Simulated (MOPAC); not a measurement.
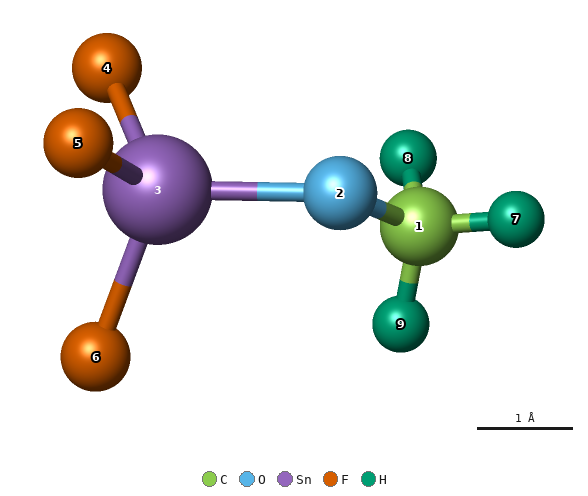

Figure 1. The starting structure (ball-and-stick view, seen at a tilt; atoms are numbered from 1 in the order of the input). Sticks mark near contacts. Bond lengths as drawn: C–H 1.10 Å, C–O 1.42 Å, F–Sn 1.95 to 1.96 Å and O–Sn 1.93 Å.

# CH$_{3}$F$_{3}$OSn (charge +1): geometry relaxation (part 1 of 2)

System: CH$_{3}$F$_{3}$OSn, charge +1, multiplicity 2.
Method: PM6, unrestricted (MOPAC 23.2.5).

The geometry was optimised with PM6.

The program's output:
```
MOPAC v23.2.5
PM6 CALCULATION RESULTS

 *  PM6        - The PM6 Hamiltonian to be used
 *  DOUBLET    - SPIN STATE DEFINED AS A DOUBLET
 *  UHF        - UNRESTRICTED HARTREE-FOCK CALCULATION
 *
 *
 *
 *                 CHARGE ON SYSTEM = +1
 *
 *
 *
 *  THREADS=1  - MULTI-THREADING NOT USED
 *  CYCLES=    - DO A MAXIMUM OF 300 STEPS
 *  GNORM      - EXIT WHEN GRADIENT NORM DROPS BELOW 0.050
 *  AUX        - OUTPUT AUXILIARY INFORMATION
 *  DISP       - PRINT DISPERSION AND HYDROGEN BOND ENERGIES
CYCLES=300 UHF GNORM=0.05 DISP DOUBLET CHARGE=1 PM6 AUX(PRECISION=9) THREADS=1
 CH3F3OSn charge 1

   ATOM   CHEMICAL          X               Y               Z
  NUMBER   SYMBOL      (ANGSTROMS)     (ANGSTROMS)     (ANGSTROMS)

     1       C          0.18897700  *  -1.23613900  *   0.90875300  *
     2       O          0.88517300  *  -0.32031700  *   0.07185100  *
     3      Sn         -0.02632500  *   1.10493600  *  -0.85090900  *
     4       F         -1.38351000  *   0.36359500  *  -2.05161300  *
     5       F          1.22735500  *   2.18754000  *  -1.88377900  *
     6       F         -0.95826800  *   2.24446500  *   0.44007200  *
     7       H          0.98559100  *  -1.90428400  *   1.27585700  *
     8       H         -0.54151600  *  -1.81170000  *   0.32886600  *
     9       H         -0.27623800  *  -0.71343100  *   1.75226500  *

          CARTESIAN COORDINATES

    NO.       ATOM           X           Y           Z

     1         C          0.1890     -1.2361      0.9088
     2         O          0.8852     -0.3203      0.0719
     3        Sn         -0.0263      1.1049     -0.8509
     4         F         -1.3835      0.3636     -2.0516
     5         F          1.2274      2.1875     -1.8838
     6         F         -0.9583      2.2445      0.4401
     7         H          0.9856     -1.9043      1.2759
     8         H         -0.5415     -1.8117      0.3289
     9         H         -0.2762     -0.7134      1.7523

           Empirical Formula: C H3 O Sn F3  =     9 atoms

      MOLECULAR POINT GROUP   :   C1

 DOUBLET STATE CALCULATION

          UHF CALCULATION, NO. OF ALPHA ELECTRONS =   19
                           NO. OF BETA  ELECTRONS =   18

          Geometry optimization using EF

          DIAGONAL MATRIX USED AS START HESSIAN
```

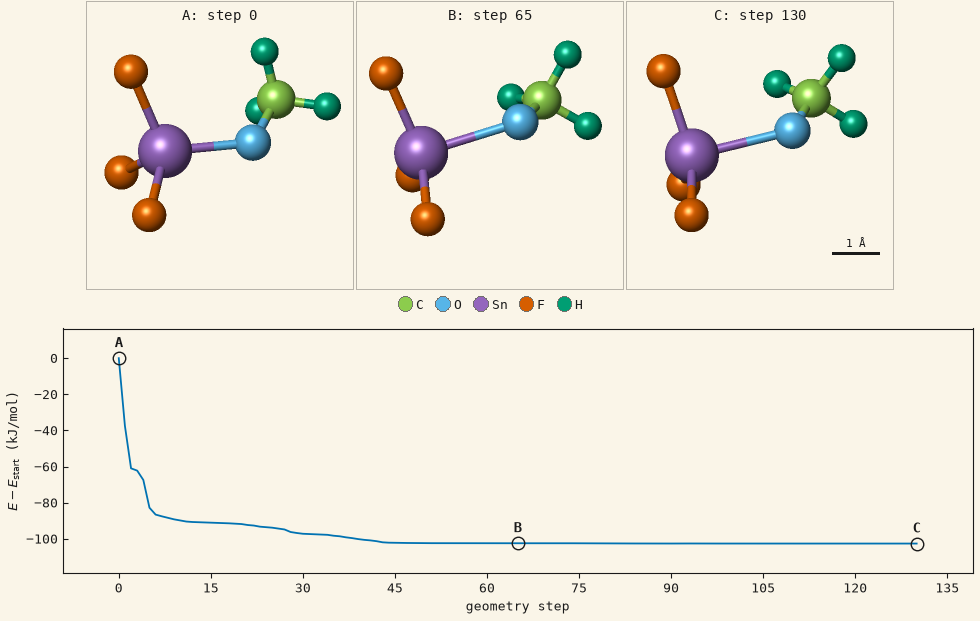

Figure 2. Frames of the relaxation (ball-and-stick view, seen at a tilt) above the curves, on which the letters mark them (steps are counted from 0).

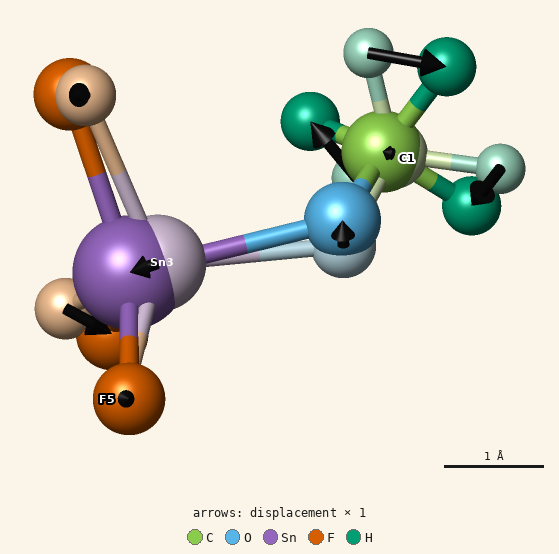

Figure 3. Start (faint) and end (solid) with the displacements as black arrows, at true length (ball-and-stick view, seen at a tilt). The two geometries are laid on each other by the best rigid fit. Over 130 geometry steps the energy falls by 102.6 kJ/mol. Largest force component: 3.9 eV/Å at the start, 0.00069 eV/Å at the end. The atom that moves furthest after the best rigid fit is H8 (0.82 Å). By element the largest moves are H 0.82 Å, F 0.55 Å, Sn 0.30 Å, O 0.30 Å, C 0.11 Å. Among the contacts that change: O2–Sn3 1.927 → 2.238 Å, C1–O2 1.423 → 1.341 Å, C1–H7 1.103 → 1.147 Å, Sn3–F4 1.958 → 1.936 Å. Among the angles that change: H7–C1–H8 109.8° → 92.4°, O2–Sn3–F6 109.9° → 93.8°, O2–Sn3–F4 110.0° → 95.7°. (Atoms are counted from 1 in the order of the input.)

```
 CYCLE:     1 TIME:   0.000 TIME LEFT:  2.00D  GRAD.:   166.110 HEAT:  21.35320
 CYCLE:     2 TIME:   0.000 TIME LEFT:  2.00D  GRAD.:   168.161 HEAT:  12.40273
 CYCLE:     3 TIME:   0.000 TIME LEFT:  2.00D  GRAD.:   101.216 HEAT:  6.776054
 CYCLE:     4 TIME:   0.008 TIME LEFT:  2.00D  GRAD.:   116.445 HEAT:  6.475658
 CYCLE:     5 TIME:   0.000 TIME LEFT:  2.00D  GRAD.:    93.700 HEAT:  5.239458
 CYCLE:     6 TIME:   0.000 TIME LEFT:  2.00D  GRAD.:    43.672 HEAT:  1.567665
 CYCLE:     7 TIME:   0.000 TIME LEFT:  2.00D  GRAD.:    17.517 HEAT: 0.6577194
 CYCLE:     8 TIME:   0.000 TIME LEFT:  2.00D  GRAD.:    14.707 HEAT: 0.4323210
 CYCLE:     9 TIME:   0.000 TIME LEFT:  2.00D  GRAD.:    10.464 HEAT: 0.2343739
 CYCLE:    10 TIME:   0.000 TIME LEFT:  2.00D  GRAD.:     9.277 HEAT: 0.2983224E-01
[... 111 lines of further cycles ...]
 CYCLE:   122 TIME:   0.000 TIME LEFT:  2.00D  GRAD.:     0.051 HEAT: -3.174588
 CYCLE:   123 TIME:   0.000 TIME LEFT:  2.00D  GRAD.:     0.100 HEAT: -3.174543
 CYCLE:   124 TIME:   0.000 TIME LEFT:  2.00D  GRAD.:     0.054 HEAT: -3.174581
 CYCLE:   125 TIME:   0.008 TIME LEFT:  2.00D  GRAD.:     0.282 HEAT: -3.174555
 CYCLE:   126 TIME:   0.000 TIME LEFT:  2.00D  GRAD.:     0.098 HEAT: -3.174625
 CYCLE:   127 TIME:   0.000 TIME LEFT:  2.00D  GRAD.:     0.130 HEAT: -3.174673
 CYCLE:   128 TIME:   0.000 TIME LEFT:  2.00D  GRAD.:     0.113 HEAT: -3.174728
 CYCLE:   129 TIME:   0.000 TIME LEFT:  2.00D  GRAD.:     1.496 HEAT: -3.172729
 CYCLE:   130 TIME:   0.000 TIME LEFT:  2.00D  GRAD.:     0.099 HEAT: -3.174805
 CYCLE:   131 TIME:   0.000 TIME LEFT:  2.00D  GRAD.:     0.043 HEAT: -3.174834

     GRADIENT =  0.04348 IS LESS THAN CUTOFF =  0.05000

 -------------------------------------------------------------------------------
 CYCLES=300 UHF GNORM=0.05 DISP DOUBLET CHARGE=1 PM6 AUX(PRECISION=9) THREADS=1
 CH3F3OSn charge 1

     GEOMETRY OPTIMISED USING EIGENVECTOR FOLLOWING (EF).
     SCF FIELD WAS ACHIEVED

                              PM6 CALCULATION

          FINAL HEAT OF FORMATION =         -3.17484 KCAL/MOL =     -13.28351 KJ/MOL

          TOTAL ENERGY            =     -44607.84240 KCAL/MOL = ELECTRONIC ENERGY + CORE-CORE REPULSION
          ENERGY OF ATOMS         =      44604.66756 KCAL/MOL
                              SUM =         -3.17484 KCAL/MOL
          DISPERSION ENERGY       =          0.00000 KCAL/MOL
                              SUM =         -3.17484 KCAL/MOL = FINAL HEAT OF FORMATION

          TOTAL ENERGY            =      -1934.37913 EV
          ELECTRONIC ENERGY       =      -4805.09625 EV
          CORE-CORE REPULSION     =       2870.71712 EV
          COSMO AREA              =        135.97 SQUARE ANGSTROMS
          COSMO VOLUME            =        127.58 CUBIC ANGSTROMS

          GRADIENT NORM           =          0.04348          =       0.01449 PER ATOM
          IONIZATION POTENTIAL    =         16.980372 EV
          ALPHA SOMO LUMO (EV)    =        -17.979 -7.310
          BETA  SOMO LUMO (EV)    =        -16.980 -8.163
          NO. OF ALPHA ELECTRONS  =         19
          NO. OF BETA  ELECTRONS  =         18
          MOLECULAR WEIGHT        =        206.7193         POINT GROUP:  C1

          MOLECULAR DIMENSIONS (Angstroms)

            Atom       Atom       Distance
            H     8    F     5     5.23239
            F     4    H     7     3.84827
            F     6    F     5     2.81337

          SCF CALCULATIONS        =        143

          WALL-CLOCK TIME         =      0.195 SECONDS
          COMPUTATION TIME        =      0.186 SECONDS

   ATOM   CHEMICAL          X               Y               Z
  NUMBER   SYMBOL      (ANGSTROMS)     (ANGSTROMS)     (ANGSTROMS)

     1       C          0.12420387  *  -1.17964733  *   0.93334787  *
     2       O          0.82129207  *  -0.48202492  *   0.02453514  *
     3      Sn         -0.10641004  *   1.28717515  *  -0.98361700  *
     4       F         -1.39655819  *   0.27006535  *  -2.00720017  *
     5       F          1.37836166  *   2.13916610  *  -1.88013290  *
     6       F         -0.77385813  *   2.04173390  *   0.67096666  *
     7       H          0.79571817  *  -1.30022494  *   1.85548377  *
     8       H          0.22163535  *  -2.28824341  *   0.65718225  *
     9       H         -0.90193332  *  -0.87302219  *   1.17693958  *

                             CARTESIAN COORDINATES

   1    C        0.124203874    -1.179647332     0.933347873
   2    O        0.821292071    -0.482024923     0.024535139
   3   Sn       -0.106410039     1.287175151    -0.983616997
   4    F       -1.396558194     0.270065354    -2.007200171
   5    F        1.378361663     2.139166096    -1.880132896
   6    F       -0.773858132     2.041733903     0.670966662
   7    H        0.795718174    -1.300224937     1.855483775
   8    H        0.221635349    -2.288243413     0.657182249
   9    H       -0.901933316    -0.873022189     1.176939580

           Empirical Formula: C H3 O Sn F3  =     9 atoms

      MOLECULAR POINT GROUP   :   C1

          ALPHA EIGENVALUES
 -44.23919 -44.01336 -43.79748 -38.40863 -30.90195 -23.83304 -23.19941 -22.60347
 -21.22154 -20.46771 -20.41486 -20.35467 -20.08990 -20.07380 -20.04016 -18.78061
 -18.75359 -18.01119 -17.97891  -7.31014  -4.77795  -3.04809  -2.78253  -2.64023
  -1.67113  -0.82339  -0.45343

           BETA EIGENVALUES
 -44.24975 -44.02575 -43.81025 -35.71448 -29.69511 -23.30191 -21.75051 -21.12498
 -20.60874 -20.40421 -20.32975 -20.29197 -20.08040 -20.06913 -20.03281 -18.76952
 -18.74815 -16.98037  -8.16268  -7.19778  -4.45436  -2.78660  -2.71528  -2.30910
  -1.25972  -0.61504  -0.43011

              NET ATOMIC CHARGES AND DIPOLE CONTRIBUTIONS

  ATOM NO.   TYPE          CHARGE      No. of ELECS.   s-Pop       p-Pop
    1          C          -0.267183        4.2672     1.11687     3.15031
    2          O          -0.218520        6.2185     1.87964     4.33888
    3         Sn           2.031136        1.9689     0.93644     1.03242
    4          F          -0.447375        7.4474     1.97802     5.46936
    5          F          -0.413634        7.4136     1.97827     5.43537
    6          F          -0.459514        7.4595     1.97795     5.48157
    7          H           0.286583        0.7134     0.71342
    8          H           0.285799        0.7142     0.71420
    9          H           0.202707        0.7973     0.79729
 DIPOLE           X         Y         Z       TOTAL
 POINT-CHG.     0.733    -5.442     4.127     6.869
 HYBRID         0.128     0.183    -0.198     0.299
 SUM            0.861    -5.259     3.928     6.620

          ATOMIC ORBITAL ELECTRON POPULATIONS

     Atom    s        px        py        pz
    1  C   1.11687   1.10671   1.05210   0.99150
    2  O   1.87964   1.57779   1.46220   1.29889
    3 Sn   0.93644   0.35128   0.31141   0.36973
    4  F   1.97802   1.77026   1.84464   1.85446
    5  F   1.97827   1.67688   1.88357   1.87491
    6  F   1.97795   1.93022   1.91665   1.63469
    7  H   0.71342
    8  H   0.71420
    9  H   0.79729

                    (SZ)    =    0.500000
                    (S**2)  =    0.764485

          ATOMIC ORBITAL SPIN POPULATIONS

    Atom   Total    s     px     py     pz
         Atomic
    1  C  0.0409 -0.013  0.002  0.016  0.036
    2  O  0.8038  0.018  0.126  0.276  0.384
    3 Sn -0.0393 -0.008 -0.006 -0.019 -0.006
    4  F -0.0043 -0.000 -0.003  0.001 -0.002
    5  F -0.0041  0.000  0.000 -0.003 -0.002
    6  F -0.0058 -0.000 -0.001 -0.003 -0.001
    7  H  0.1070  0.107
    8  H  0.1060  0.106
    9  H -0.0043 -0.004

 *                    *
 * JOB ENDED NORMALLY *
 *                    *

 TOTAL JOB TIME:             0.20 SECONDS

 == MOPAC DONE ==
```

Hardware: one thread of Intel Xeon 6975P-C (Granite Rapids). The host was shared with other jobs.
